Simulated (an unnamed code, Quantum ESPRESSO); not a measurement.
# Evanescent states of PbF2, fluorite type, lattice constant set to 5.909 Å, part 3 of 3

Wanted: the complex band structure of PbF2, fluorite type, lattice constant set to 5.909 Å, as for a tunnel barrier.

Quantum ESPRESSO 7.5; plane-wave DFT, LDA, GBRV ultrasoft pseudopotentials; cross-check by the unnamed code with PAW datasets.

So far. Step 2 (Ground state): The run needed 11 iterations to bring the estimated error under 1e-09 Ry.

## Step 4: Complex band structure, with epsproj = 0.001

Level of this step: complex band structure by pwcond; plane-wave DFT, LDA, GBRV ultrasoft pseudopotentials (Quantum ESPRESSO).

A sensitivity test on the input.

Input file cbs.w.in:

```
&inputcond
  outdir = './out'
  prefixl = 'scf'
  band_file = 'cbs.w'
  ikind = 0
  ewind = 4.0
  epsproj = 0.001
  nz1 = 7
  energy0 = 9.9
  denergy = -0.3
/
4
  0.00000000 0.00000000 1.00000000
  0.50000000 0.00000000 1.00000000
  0.50000000 0.50000000 1.00000000
  0.25000000 0.00000000 1.00000000
41
```

Command:

```console
$ OMP_NUM_THREADS=1 mpirun -n 2 pwcond.x -in cbs.w.in > cbs.w.out
```

Numbers of over 12 decimals in the logs are rounded to 6 here.

What it wrote:

```text
[banner, memory and clock lines left out]
Program PWCOND v.7.5 starts
[citation notice left out]

[...]
./out/scf.save/

[...]
negative rho (up, down):  2.611E-02 0.000E+00
     Reading collected, re-writing distributed wavefunctions

===== INPUT FILE containing the left lead =====

     GEOMETRY:

     lattice parameter (alat)  =       7.8958  a.u.
     the volume                =     696.1592 (a.u.)^3
     the cross section         =      62.3442 (a.u.)^2
     l of the unit cell        =       1.4142 (alat)
     number of atoms/cell      =            6
     number of atomic types    =            2

     crystal axes: (cart. coord. in units of alat)
               a(1) = (  1.0000  0.0000  0.0000 )
               a(2) = (  0.0000  1.0000  0.0000 )
               a(3) = (  0.0000  0.0000  1.4142 )

   Cartesian axes

     site n.     atom                  positions (alat units)
          1        Pb     tau(  1)=(  0.0000  0.0000  1.4142  )
          2        F      tau(  2)=(  0.5000  0.0000  0.3536  )
          3        F      tau(  3)=(  0.0000  0.5000  0.3536  )
          4        Pb     tau(  4)=(  0.5000  0.5000  0.7071  )
          5        F      tau(  5)=(  0.5000  0.0000  1.0607  )
          6        F      tau(  6)=(  0.0000  0.5000  1.0607  )

     nr1s                      =           32
     nr2s                      =           32
     nr3s                      =           45
     nr1sx                     =           32
     nr2sx                     =           32
     nr3sx                     =           45
     nr1                       =           36
     nr2                       =           36
     nr3                       =           54
     nr1x                      =           36
     nr2x                      =           36
     nr3x                      =           54

 _______________________________
  Radii of nonlocal spheres:

     type       ibeta     ang. mom.          radius (alat units)
       Pb         1         0                    0.2943
       Pb         2         0                    0.2943
       Pb         3         1                    0.2943
       Pb         4         1                    0.2943
       Pb         5         2                    0.2943
       Pb         6         2                    0.2943
       F          1         0                    0.1788
       F          2         0                    0.1788
       F          3         1                    0.1788
       F          4         1                    0.1788
----- General information -----

----- Complex band structure calculation -----

     nrx                       =           32
     nry                       =           32
     nz1                       =            7

     energy0               =         9.9E+00
     denergy               =        -3.0E-01
     nenergy               =         41
     ecut2d                =         4.0E+01
     ewind                 =         4.0E+00
     epsproj               =         1.0E-03

     number of k_|| points=    4
                       cryst. coord.
        k(    1) = (   0.0000000   0.0000000), wk =   0.2500000
        k(    2) = (   0.5000000   0.0000000), wk =   0.2500000
        k(    3) = (   0.5000000   0.5000000), wk =   0.2500000
        k(    4) = (   0.2500000   0.0000000), wk =   0.2500000
----- Information about left lead -----

     nocros                   =           18
     noins                    =           50
     norb                     =           86
     norbf                    =           86
     nrz                      =           45

      iorb      type   ibeta   ang. mom.   m       position (alat)
        1        1       1        0        1   taunew(   1)=(  0.0000  0.0000  0.0000)
        2        1       2        0        1   taunew(   2)=(  0.0000  0.0000  0.0000)
[...]
86        1       6        2        5   taunew(  86)=(  0.0000  0.0000  1.4142)
 ngper, shell number =          193          29
 ngper, n2d =          193          89
---  E-Ef =    9.9000000  k =    0.0000000   0.0000000
---  ie =          1  ik =          1
 Nchannels of the left tip =            2
 Right moving states:
   k1(2pi/a)   k2(2pi/a)   E-Ef (eV)
   0.0317662   0.0000003   9.9000000
   0.3546706   0.0000000   9.9000000
 Left moving states:
   k1(2pi/a)   k2(2pi/a)   E-Ef (eV)
  -0.0317662   0.0000003   9.9000000
  -0.3546706   0.0000000   9.9000000

---  E-Ef =    9.6000000  k =    0.0000000   0.0000000
---  ie =          2  ik =          1
 Nchannels of the left tip =            1
 Right moving states:
   k1(2pi/a)   k2(2pi/a)   E-Ef (eV)
   0.3066427   0.0000000   9.6000000
 Left moving states:
   k1(2pi/a)   k2(2pi/a)   E-Ef (eV)
  -0.3066427   0.0000000   9.6000000
[... further energies and points left out ...]
---  E-Ef =   -1.8000000  k =    0.2500000   0.0000000
---  ie =         40  ik =          4
 Nchannels of the left tip =            2
 Right moving states:
   k1(2pi/a)   k2(2pi/a)   E-Ef (eV)
  -0.2817727   0.0000000  -1.8000000
  -0.3544162   0.0000000  -1.8000000
 Left moving states:
   k1(2pi/a)   k2(2pi/a)   E-Ef (eV)
   0.2817727   0.0000000  -1.8000000
   0.3544162   0.0000000  -1.8000000

---  E-Ef =   -2.1000000  k =    0.2500000   0.0000000
---  ie =         41  ik =          4
 Nchannels of the left tip =            4
 Right moving states:
   k1(2pi/a)   k2(2pi/a)   E-Ef (eV)
  -0.0594945  -0.0000000  -2.1000000
   0.2068829   0.0000000  -2.1000000
  -0.2611332   0.0000000  -2.1000000
   0.4984136   0.0000000  -2.1000000
 Left moving states:
   k1(2pi/a)   k2(2pi/a)   E-Ef (eV)
   0.0594945  -0.0000000  -2.1000000
  -0.2068829   0.0000000  -2.1000000
   0.2611332   0.0000000  -2.1000000
  -0.4984136  -0.0000000  -2.1000000

[...]
```

The changed values were drawn from a wide range, not chosen for quality; the comparison shows what they did here together.

Beside the run it was changed from:

| quantity | this run | unchanged run | difference |
| --- | --- | --- | --- |
| peak of the smallest κ at the zone centre (Å⁻¹) | 0.642 | 0.642 | 0 |
| peak of the smallest κ at (1/2, 0) (Å⁻¹) | 0.765 | 0.765 | 0 |
| peak of the smallest κ at (1/2, 1/2) (Å⁻¹) | 0.437 | 0.438 | -0.0010 |

The physical values in this table move by up to 0.23 %.

## Step 5: Cross-check with the unnamed code

A second code with its own PAW datasets, on the same atoms.

Level of this step: plane-wave DFT, LDA, unnamed-code PAW (unnamed code).

Input file input.yaml:

```yaml
crystal:
  lattice:
    - [4.17829397, 0.0, 0.0]
    - [0.0, 4.17829397, 0.0]
    - [0.0, 0.0, 5.909]
  atoms:
    - { symbol: Pb, position: [0.0, 0.0, 0.0] }
    - { symbol: F, position: [0.5, 0.0, 0.25] }
    - { symbol: F, position: [0.0, 0.5, 0.25] }
    - { symbol: Pb, position: [0.5, 0.5, 0.5] }
    - { symbol: F, position: [0.5, 0.0, 0.75] }
    - { symbol: F, position: [0.0, 0.5, 0.75] }
kpoints:
  mp_grid: { grid: [6, 6, 6] }
hamiltonian:
  xc: lda
scf:
  occupations: { method: fixed }
  convergence: { dr2_threshold: 1.0e-09 }
output:
  transmission:
    leads: [[0, 0]]
    kpoints: [[0, 0], [0.5, 0], [0.5, 0.5], [0.25, 0]]
    e_range: [-2.1, 9.9]
    de: 0.3
```

Command:

```console
$ dft run input.yaml --threads 2 --pin off --max-ram 4096MiB --backend cpu --events-out ev --progress --plain --runs-dir out
```

What it wrote:

```text
Engine: dft, x86_64-unknown-linux-gnu
Pseudopotentials: kind: paw
Pseudopotential: Pb, paw, valence charge 14, recommended cutoff 420 eV (normal), Pb.paw
Pseudopotential: F, paw, valence charge 7, recommended cutoff 420 eV (normal), F.paw
Functional definition: SPW92
  exchange = slater_x
  correlation = pw_c
Crystal: 6 atoms, lattice volume = 103.160 Å³
Basis set: ecut = 420 eV, 1963 PW (Γ)
Bands: 34, of which v1, the nominal top of the filled ones, is band 28 counted from 1 (27 counted from 0)
Symmetry: 32 space group operations
Space group: Fm-3m (ITA 225), of the structure as read, at distance tolerance 4.7e-5 Å
k-points: 40 of 216
Non-local potential: Pb, projectors of the file, l = 0: 2, l = 1: 2, l = 2: 2, l = 3: 2
Non-local potential: F, projectors of the file, l = 0: 2, l = 1: 2, l = 2: 1
PAW form: soft (Blöchl's): semilocal exchange-correlation on the pseudo side does not see the compensation charge
PAW frozen core: Pb, regenerated for the run's functional, and the local potential with it (the file was generated under x = pbe(κ = 0.804, μ = 0.219515), c = pbe(β = 0.066725))
PAW frozen core: F, regenerated for the run's functional, and the local potential with it (the file was generated under x = pbe(κ = 0.804, μ = 0.219515), c = pbe(β = 0.066725))
PAW one-centre angular grid: Pb, 590 points (default); XC on 64 Gauss nodes
PAW one-centre angular grid: F, 110 points (default); XC on 64 Gauss nodes
Initial density: superposition of atomic densities (neutral atoms: chi_scale 0, normalization atom), corrected by the library's trained network
Initial wavefunctions: pseudopotential atomic-orbital guess
Functional: x = slater, c = lda
SCF iter   1: F=—  HF=-26382.546337 eV  |F-HF|=—  |Δ(HF+E_count)|=         —  Δρ=1.94e-2  dr2=2.98e-1  ethr=1.77e-3  ⟨swp⟩=5.1  Hψ=4675  notcnv=0  defer=150
preconditioner: auto → Resta (q_TF=auto, 2.464 Å⁻¹)  ε∞=4.0  [insulator: Δε(μ)=4.041 eV  Ē_g=15.702 eV  n_scr=28 (ndim 8)  ℏωp=27.4 eV  f_vac=0.127  ε∞_Penn≈4.0]
SCF iter   2: F=—  HF=-26382.473216 eV  |F-HF|=—  |Δ(HF+E_count)|=   7.31e-2  Δρ=6.42e-3  dr2=1.55e-2  ethr=5.33e-4  ⟨swp⟩=2.1  Hψ=2510  notcnv=0  defer=153
SCF iter   3: F=—  HF=-26382.468637 eV  |F-HF|=—  |Δ(HF+E_count)|=   4.58e-3  Δρ=1.88e-3  dr2=2.38e-3  ethr=2.77e-5  ⟨swp⟩=2.0  Hψ=2256  notcnv=0  defer=156
SCF iter   4: F=—  HF=-26382.467843 eV  |F-HF|=—  |Δ(HF+E_count)|=   7.94e-4  Δρ=3.58e-4  dr2=1.41e-4  ethr=4.25e-6  ⟨swp⟩=2.0  Hψ=2336  notcnv=0  defer=156
SCF iter   5: F=—  HF=-26382.467835 eV  |F-HF|=—  |Δ(HF+E_count)|=   7.49e-6  Δρ=5.95e-5  dr2=5.82e-6  ethr=2.52e-7  ⟨swp⟩=2.2  Hψ=1767  notcnv=0  defer=121
SCF iter   6: F=—  HF=-26382.467830 eV  |F-HF|=—  |Δ(HF+E_count)|=   5.02e-6  Δρ=1.73e-5  dr2=5.87e-7  ethr=1.04e-8  ⟨swp⟩=2.0  Hψ=1850  notcnv=0  defer=83
SCF iter   7: F=—  HF=-26382.467836 eV  |F-HF|=—  |Δ(HF+E_count)|=   6.10e-6  Δρ=3.13e-6  dr2=8.54e-9  ethr=1.05e-9  ⟨swp⟩=2.5  Hψ=1837  notcnv=0  defer=72
SCF iter   8: F=-26382.467836 eV  HF=-26382.467836 eV  |F-HF|=8.37e-11  |Δ(HF+E_count)|=   1.64e-8  Δρ=3.17e-7  dr2=4.52e-11  ethr=1.79e-12  ⟨swp⟩=8.8  Hψ=4666  notcnv=0
SCF 1 converged in 8 iterations: F = -26382.467836 eV  dr2 = 4.52e-11
  greatest PAW one-centre occupation: 0.984 electrons in one spin orbital (limit 2), on the Pb atom at site 3 (counted from 0), in its partial waves of l = 2
transmission: 12 of 48 steps passed
transmission: 24 of 48 steps passed
transmission: 36 of 48 steps passed
transmission: 48 of 48 steps passed
SCF converged after 8 iterations
Free energy (F): -26382.467836 eV
Harris-Foulkes:  -26382.467836 eV  (|F-HF|=8.37e-11)
Internal energy: -26382.467836 eV  (E = F + TS)
E sigma→0 (E₀):  -26382.467836 eV
Fermi energy:    4.688333 eV
--- Per-component energies (eV) ---
  E_band       = -260.011043
  E_kinetic    = 1390.041636
  E_local      = -4487.837685  (includes V_loc(G=0)·N_el)
  E_nonlocal   = 1011.308568
  E_hartree    = 1711.556016
  E_xc         = -751.337482
  E_vxc        = -671.757647  (∫ρ·V_xc dr)
  E_paw        = -20945.378396  (= ΣΔE_a)
  E_vpaw       = -924.885812  (= ΣTr[D̂ρ^β])
  E_aug_tail   = 0.008023  (compensation charges beyond the density's cutoff)
  E_ewald      = -4311.126096
  E_core_change = 0.297580  (= ΣΔE_core)
  E_smearing   = -0.000000  (= −TS)
  E_closure    = 0.000000  (closes the sum)
  Σ components = -26382.467836   (vs F -26382.467836, Δ=0.00e0)
--- Band table (eV; the first three rows and the last of 40) ---
  k-point 0: bands = [... 24 lower, 3.1033, 3.1070, 3.1070, 4.5298, 8.9502, 11.3024, 11.3024, 11.3024, ... 2 higher]
  k-point 1: bands = [... 24 lower, 3.0326, 3.0841, 3.0841, 4.4237, 8.9845, 10.9039, 11.3959, 11.3959, ... 2 higher]
  k-point 2: bands = [... 24 lower, 3.0194, 3.0194, 3.2304, 4.1250, 9.1556, 10.1773, 11.6402, 11.6402, ... 2 higher]
  k-point 39: bands = [... 24 lower, 3.1709, 3.1709, 4.6883, 4.6883, 10.6257, 10.6257, 10.6257, 10.6257, ... 2 higher]
--- Transmission ---
  basis      : 145 plane waves across, 12 finite elements along
  points     : 4, as listed
  energies   : 41 from -2.100000 to 9.900000 eV about the Fermi level, 0.300000 eV apart; the leads are filled to 2.130958 eV, and channels, transmission and decay are at 2.100000 eV
  crystal 0  : F4Pb2, at the sites [0, 0], period 5.9090 Å: whole cells are its period
    offset         : up to 0.0000 Å between an atom of the period and one for which it stands
    channels       : 0.000000e0 a spin
    conductance    : none, the energies end too early or step too widely for 300 K: set another output.transmission.e_range or a lower de, or, where they end at an eighth of basis.ecutwfc, a higher one
    slowest decay  : 0.4197 /Å at (0.5000, 0.5000)
```

Run time: 15 s. Hardware: 2 threads; peak memory 0.58 GiB; 21 s of CPU time.

This step gave:

```
free energy                                      : -26382.4678 eV
gap by band count                                : 4.262 eV
symmetry operations                              : 32
slowest decay at the grid energy nearest mid-gap : 0.4197 Å⁻¹
peak of the smallest κ at the zone centre        : 0.6425 Å⁻¹
peak of the smallest κ at (1/2, 0)               : 0.7645 Å⁻¹
peak of the smallest κ at (1/2, 1/2)             : 0.4396 Å⁻¹
peak of the smallest κ at (1/4, 0)               : 0.7022 Å⁻¹
valence top, on the run's zero                   : 4.688 eV
```

K across = (0, 0) in the cell's reciprocal vectors; values within 0.0025 1/Å of each other count once, columns are sorted by size at each energy, a dash where no further value was kept. Im kz of the slowest decaying states against energy, zero at the highest filled level of the SCF mesh:

| energy (eV) | decay 1 (Å⁻¹) | decay 2 (Å⁻¹) | decay 3 (Å⁻¹) |
| --- | --- | --- | --- |
| -2.10 | 0.111 | 0.167 | 0.702 |
| -1.20 | 0.381 | 0.628 | 0.645 |
| -0.30 | 0.608 | 0.707 | 0.946 |
| 0.00 | 0.213 | 0.651 | 0.721 |
| 0.60 | 0.458 | 0.714 | 0.741 |
| 1.50 | 0.633 | 0.752 | 0.776 |
| 2.40 | 0.576 | 0.742 | 0.813 |
| 3.30 | 0.476 | 0.713 | 0.834 |
| 4.50 | 0.371 | 0.635 | 0.844 |
| 5.40 | 0.420 | 0.529 | 0.840 |
| 6.30 | 0.303 | 0.394 | 0.828 |
| 7.20 | 0.172 | 0.328 | 0.808 |
| 8.10 | 0.203 | 0.217 | 0.372 |
| 9.00 | 0.202 | 0.743 | 0.751 |
| 9.90 | 0.127 | 0.696 | 0.959 |

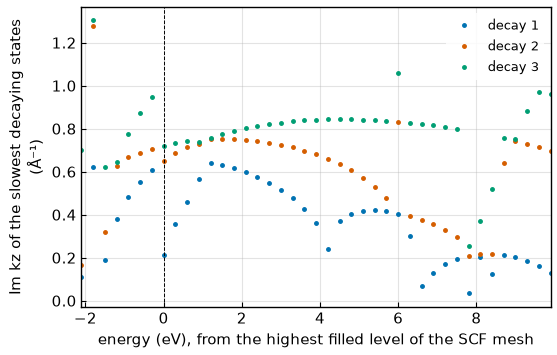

Im kz of the slowest decaying states against energy.

K across = (0, 0) in the cell's reciprocal vectors. Table of Re kz of states that move upwards by energy, zero at the highest filled level of the SCF mesh:

| energy (eV) | channel 1 (Å⁻¹) | channel 2 (Å⁻¹) | channel 3 = channel 4 (Å⁻¹) |
| --- | --- | --- | --- |
| -2.10 | 0.520 | - | - |
| -1.20 | 0.453 | - | - |
| -0.30 | -0.204 | - | - |
| 0.00 | - | - | - |
| 0.60 | - | - | - |
| 1.50 | - | - | - |
| 2.40 | - | - | - |
| 3.30 | - | - | - |
| 4.50 | 0.375 | - | - |
| 5.40 | -0.377 | - | - |
| 6.30 | -0.154 | - | - |
| 7.20 | 0.497 | 0.497 | - |
| 8.10 | - | - | - |
| 9.00 | 0.205 | - | - |
| 9.90 | 0.378 | - | - |

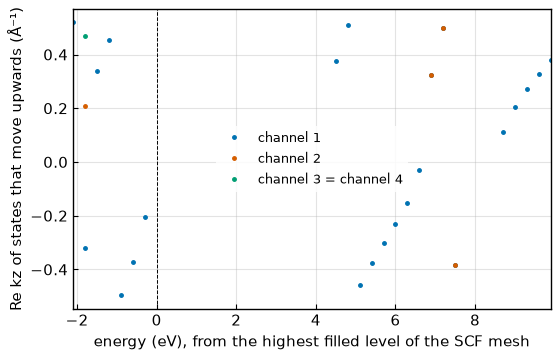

Re kz of states that move upwards, plotted against energy.

K across = (1/2, 0) in the cell's reciprocal vectors; values within 0.0025 1/Å of each other count once, columns are sorted by size at each energy, a dash where no further value was kept. Im kz of the slowest decaying states against energy, zero at the highest filled level of the SCF mesh:

| energy (eV) | decay 1 (Å⁻¹) | decay 2 (Å⁻¹) | decay 3 (Å⁻¹) |
| --- | --- | --- | --- |
| -2.10 | 0.526 | - | - |
| -0.90 | 0.312 | 0.665 | 0.781 |
| 0.00 | 0.125 | 0.714 | 0.894 |
| 0.90 | 0.603 | 0.750 | 0.953 |
| 2.10 | 0.762 | 0.789 | 0.989 |
| 3.00 | 0.719 | 0.815 | 0.993 |
| 3.90 | 0.544 | 0.830 | 0.983 |
| 5.10 | 0.820 | 0.943 | 1.37 |
| 6.00 | 0.188 | 0.791 | 0.884 |
| 6.90 | 0.745 | 0.757 | 1.33 |
| 8.10 | 0.250 | 0.658 | 0.772 |
| 9.00 | 0.360 | 0.568 | 0.991 |

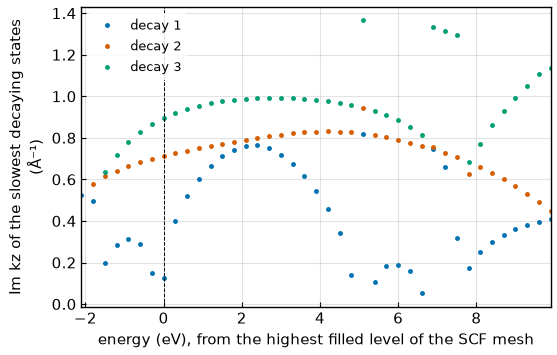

Im kz of the slowest decaying states, plotted against energy.

K across = (1/2, 1/2) in the cell's reciprocal vectors; values within 0.0025 1/Å of each other count once, columns are sorted by size at each energy, a dash where no further value was kept. The Im kz of the slowest decaying states by energy, zero at the highest filled level of the SCF mesh:

| energy (eV) | decay 1 (Å⁻¹) | decay 2 (Å⁻¹) | decay 3 (Å⁻¹) |
| --- | --- | --- | --- |
| -2.10 | 0.530 | 0.932 | - |
| -1.20 | 0.235 | 0.505 | 0.823 |
| -0.30 | 0.275 | 0.378 | 1.23 |
| 0.00 | 0.0223 | 0.402 | 1.29 |
| 0.60 | 0.431 | 0.508 | 1.40 |
| 1.50 | 0.437 | 0.684 | 1.42 |
| 2.40 | 0.404 | 0.793 | 1.37 |
| 3.30 | 0.320 | 0.881 | 1.27 |
| 4.50 | 0.993 | 1.07 | 1.25 |
| 5.40 | 0.873 | 1.09 | 1.20 |
| 6.30 | 0.629 | 1.16 | 1.18 |
| 7.20 | 0.210 | 1.12 | 1.26 |
| 8.10 | 0.125 | 0.169 | 1.07 |
| 9.00 | 0.304 | 1.03 | 1.28 |
| 9.90 | 0.0569 | 0.357 | 0.985 |

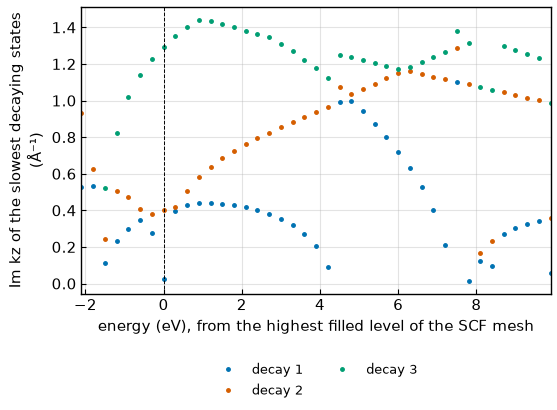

Im kz of the slowest decaying states, plotted against energy.

K across = (1/4, 0) in the cell's reciprocal vectors; values within 0.0025 1/Å of each other count once, columns are sorted by size at each energy, a dash where no further value was kept. Table of Im kz of the slowest decaying states by energy, zero at the highest filled level of the SCF mesh:

| energy (eV) | decay 1 (Å⁻¹) | decay 2 (Å⁻¹) | decay 3 (Å⁻¹) |
| --- | --- | --- | --- |
| -2.10 | 0.127 | 0.559 | 0.600 |
| -0.90 | 0.422 | 0.660 | 0.693 |
| 0.00 | 0.182 | 0.474 | 0.708 |
| 0.90 | 0.642 | 0.736 | 0.770 |
| 2.10 | 0.698 | 0.750 | 0.773 |
| 3.00 | 0.640 | 0.746 | 0.775 |
| 3.90 | 0.517 | 0.733 | 0.760 |
| 5.10 | 0.669 | 0.704 | 0.735 |
| 6.00 | 0.217 | 0.246 | 0.537 |
| 6.90 | 0.0442 | 0.115 | 0.604 |
| 8.10 | 0.424 | 0.446 | 0.490 |
| 9.00 | 0.245 | 0.575 | 0.633 |

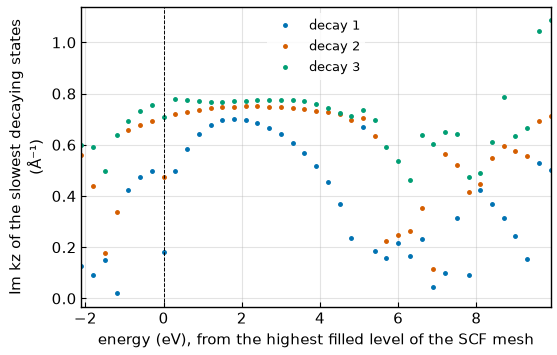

Im kz of the slowest decaying states, plotted against energy.

## Step 6: Worked from the printed numbers

T falls as exp(−2κd). With κ = 0.417 1/Å, 10 Å of barrier pass exp(−2 × 0.417 × 10) = 2.4e-4 of that channel, interfaces aside.

## Step 7: Outcome

```yaml
gap_on_the_scf_mesh: 4.25 eV
smallest_kappa_at_mid_gap_among_the_four_k_points_at_1_over_2_1_over_2: 0.417 Å⁻¹
peak_of_the_smallest_kappa_in_the_stop_band_at_the_zone_centre: 0.642 Å⁻¹
peak_of_the_smallest_kappa_in_the_stop_band_at_1_over_2_0: 0.765 Å⁻¹
peak_of_the_smallest_kappa_in_the_stop_band_at_1_over_2_1_over_2: 0.438 Å⁻¹
peak_of_the_smallest_kappa_in_the_stop_band_at_1_over_4_0: 0.702 Å⁻¹
energy_of_the_peak_at_the_zone_centre_over_the_highest_filled_level: 1.20 eV
peak_at_the_zone_centre_by_dft: 0.643 Å⁻¹
```

In words: With a gap of 4.25 eV on the mesh, the smallest κ at mid-gap among the four k points, at (1/2, 1/2) is 0.417 Å⁻¹ (LDA, GBRV ultrasoft). For a barrier with the Fermi level at mid-gap the slowest state found, at (1/2, 1/2), loses a factor of ten in probability every 2.8 Å or so. Stop bands away from the zone centre are mostly wider than the gap, so their peaks can lie above the conduction bottom. The X valleys along [100] and [010] project onto (1/2, 1/2) in this cell. At the zone centre pwcond's peak is 0.642 and the unnamed code's 0.643 1/Å, 0 % apart. The cell is the a/√2 one, turned by 45°, with two primitive cells, so X along [001] folds onto kz = 0. A semilocal gap is too small, often by a third to a half and by more in narrow-gap crystals, so real barriers decay faster. Spin-orbit coupling is left out; depending on the atoms that carry the levels of interest, it can split and shift them by tenths of an eV to an eV or more.

[Logs are printed without paths, hosts, clocks, repeated set-up lines and the standing remarks that a program may print on its own settings, such as how far it seeks lower states.]

[Hosts, paths, dates, database ids (printed as entryN), source tags and the programs' standing remarks are cut or masked in the printed files.]

[Maps of the electrostatic potential energy from the unnamed code leave out the sawtooth potential of an applied field or a dipole correction, so their vacuum need not be flat; planar profiles and work functions include it.]
